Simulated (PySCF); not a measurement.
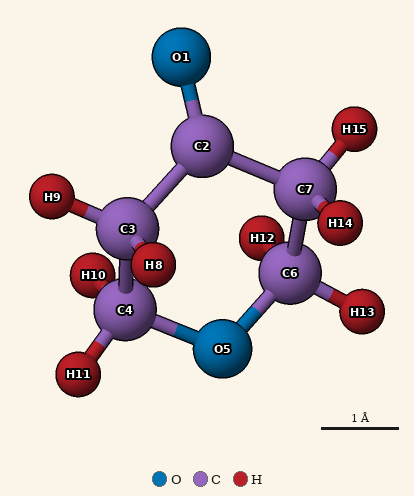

The structure (ball-and-stick view, seen at a tilt; atoms are numbered from 1 in the order of the input).

NMR shielding calculation of C5H8O2

C5H8O2 (tetrahydro-4h-pyran-4-one), SMILES O=C1CCOCC1, computed with GIAO KT3/pcSseg-1 NMR shielding, non-relativistic, gas phase (PySCF 2.14.0).

The geometry comes from this level: GFN2-xTB. Figures and captions count atoms from 1; the log counts them from 0 in places.

Input:
```
{"job": {"kind": "nmr", "xc": "KT3", "basis": "pcSseg-1", "pop": false}, "charge": 0, "multiplicity": 1}
O     -0.349968     1.855447     1.549866
C     -0.265526     1.137685     0.587396
C      0.990952     0.977567    -0.236007
C      1.342754    -0.518596    -0.317435
O      0.276029    -1.275607    -0.827276
C     -0.862830    -1.194917    -0.010315
C     -1.385329     0.248800     0.099001
H      0.801950     1.350332    -1.244336
H      1.811716     1.539438     0.209060
H      1.622194    -0.879186     0.684598
H      2.181037    -0.678579    -0.998463
H     -0.636528    -1.574283     0.998121
H     -1.613461    -1.839947    -0.471521
H     -1.696528     0.586681    -0.891183
H     -2.234117     0.297124     0.780847
```

The first line tells a small driver script what to run in PySCF; the rest is the geometry in Å.

Run on 1 CPU thread, shared host.

Run as:
```bash
OMP_NUM_THREADS=1 python <driver script> task.json out
```

What the program printed:
```
coarse grid: 12568 points
cycle   1  E = -350.6139953073  dE =  9.615e-01  |g| = 1.051e+00  |ddm| = 3.465e+00
cycle   2  E = -349.5827013033  dE =  1.031e+00  |g| = 2.396e+00  |ddm| = 4.847e+00
cycle   3  E = -350.7947719080  dE = -1.212e+00  |g| = 3.896e-01  |ddm| = 4.233e+00
cycle   4  E = -350.8252806354  dE = -3.051e-02  |g| = 1.725e-01  |ddm| = 4.826e-01
cycle   5  E = -350.8305065129  dE = -5.226e-03  |g| = 6.510e-02  |ddm| = 1.835e-01
cycle   6  E = -350.8313174725  dE = -8.110e-04  |g| = 1.611e-02  |ddm| = 6.880e-02
cycle   7  E = -350.8313715687  dE = -5.410e-05  |g| = 2.500e-03  |ddm| = 1.409e-02
cycle   8  E = -350.8313728137  dE = -1.245e-06  |g| = 8.999e-04  |ddm| = 3.576e-03
final grid: 121432 points
cycle   9  E = -350.9034134244  dE = -2.238e-04  |g| = 2.117e-02  |ddm| = 5.868e-02
cycle  10  E = -350.9031093980  dE =  3.040e-04  |g| = 4.536e-02  |ddm| = 5.623e-02
cycle  11  E = -350.9034782451  dE = -3.688e-04  |g| = 7.472e-03  |ddm| = 4.172e-02
cycle  12  E = -350.9034897473  dE = -1.150e-05  |g| = 1.521e-03  |ddm| = 6.403e-03
cycle  13  E = -350.9034901457  dE = -3.985e-07  |g| = 4.434e-04  |ddm| = 1.717e-03
cycle  14  E = -350.9034901939  dE = -4.822e-08  |g| = 5.635e-05  |ddm| = 6.518e-04
cycle  15  E = -350.9034901947  dE = -7.543e-10  |g| = 9.672e-06  |ddm| = 6.806e-05
```

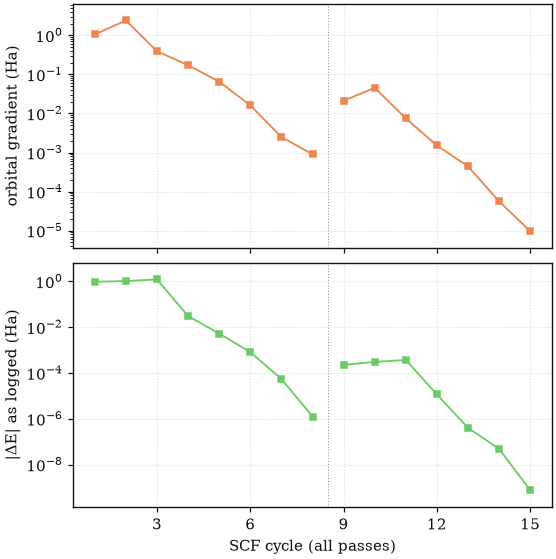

Convergence of the self-consistent field: orbital gradient and size of the energy change against the SCF cycle. The dotted line marks the change from a coarse to the final integration grid. The first 8 cycles use a coarse grid, the final grid takes over at cycle 9, and the field converges after 15 cycles in all.

```
converged SCF energy = -350.9034901947

GIAO shielding tensors (ppm)
atom      isotropic    diamagn.    paramagn.     s11        s22        s33       span
  0 O     -279.729     398.584    -678.313   -780.424   -356.454    297.690   1078.115
  1 C       -7.957     249.279    -257.235    -86.935    -44.885    107.950    194.885
  2 C      137.740     253.540    -115.800    120.098    134.814    158.309     38.211
  3 C      110.253     246.330    -136.077     75.729     93.442    161.588     85.860
  4 O      256.141     396.138    -139.997    202.361    271.855    294.207     91.846
  5 C      110.265     246.307    -136.042     75.746     93.443    161.607     85.861
  6 C      137.748     253.550    -115.802    120.050    134.772    158.422     38.372
  7 H       29.100      30.891      -1.791     26.826     27.633     32.842      6.016
  8 H       29.780      30.618      -0.838     26.865     28.159     34.315      7.450
  9 H       27.970      30.371      -2.401     23.055     28.081     32.774      9.718
 10 H       27.175      28.834      -1.659     22.782     26.572     32.171      9.389
 11 H       27.966      30.365      -2.399     23.041     28.083     32.774      9.733
 12 H       27.175      28.829      -1.654     22.787     26.570     32.168      9.381
 13 H       29.101      30.885      -1.784     26.833     27.624     32.845      6.012
 14 H       29.778      30.617      -0.839     26.864     28.160     34.310      7.446
```

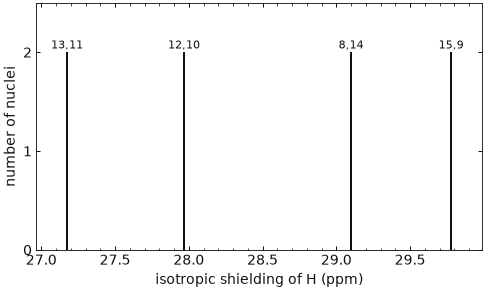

Isotropic shieldings of the hydrogen nuclei in this fixed geometry, labelled by atom number; shielding grows to the right, so chemical shift grows to the left. The least shielded is H13 (27.2 ppm), the most shielded H9 (29.8 ppm).

Key numbers:

| quantity | value |
| --- | --- |
| outcome | converged |
| total energy | −350.903490 hartree |
| HOMO | −5.76 eV |
| LUMO | −1.63 eV |
| dipole moment | 1.74 D |
| isotropic shielding, O | −279.7 to 256.1 ppm |
| isotropic shielding, C | −8.0 to 137.7 ppm |
| isotropic shielding, H | 27.2 to 29.8 ppm |
| wall time | 27 s |
| peak memory | 0.61 GiB |

Hardware used: one thread of Arm Neoverse V1. The machine was shared with other jobs.
